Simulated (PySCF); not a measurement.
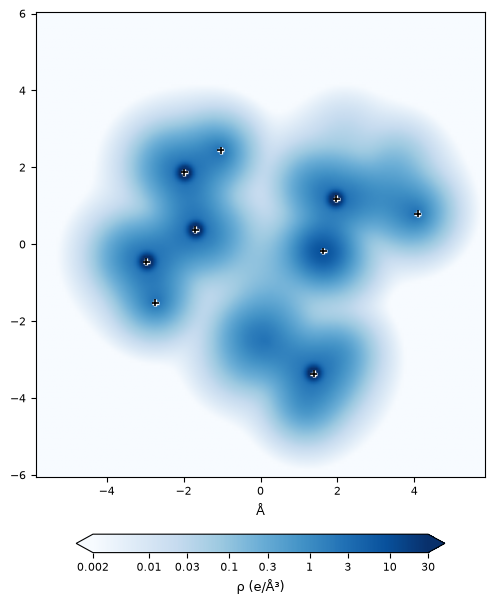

The electron density on a plane through atoms (crosses mark nuclei in the plane).

The calculation used PBE0/pcSseg-1, SCF density, gas phase, non-relativistic (PySCF).

Candidates:
A. C$_{10}$H$_{24}$O$_{2}$Si (SMILES CC[Si](CC)(OC(C)C)OC(C)C)
B. C$_{9}$H$_{17}$NSi (SMILES C=C[Si](C=C)(C=C)NC(C)C)

### Which system is this?

Candidate A: C$_{10}$H$_{24}$O$_{2}$Si on the plane of atoms C17, C18 and H23, which holds C, H and O. C–O (1.41 Å): the density is about 2 e/Å³ at the midpoint, with its minimum of 1.7 e/Å³ about 0.5 Å from C. C–C (1.52 Å): ρ at the midpoint is about 1.7 e/Å³.

Time and hardware: of two timed runs behind this (PBE0/pcSseg-1 NMR shielding), the shorter needed 45 s of wall time and the longer 2.1 min, on 2 threads of AMD EPYC 7R43 or AMD EPYC 9R45. Shared hosts.
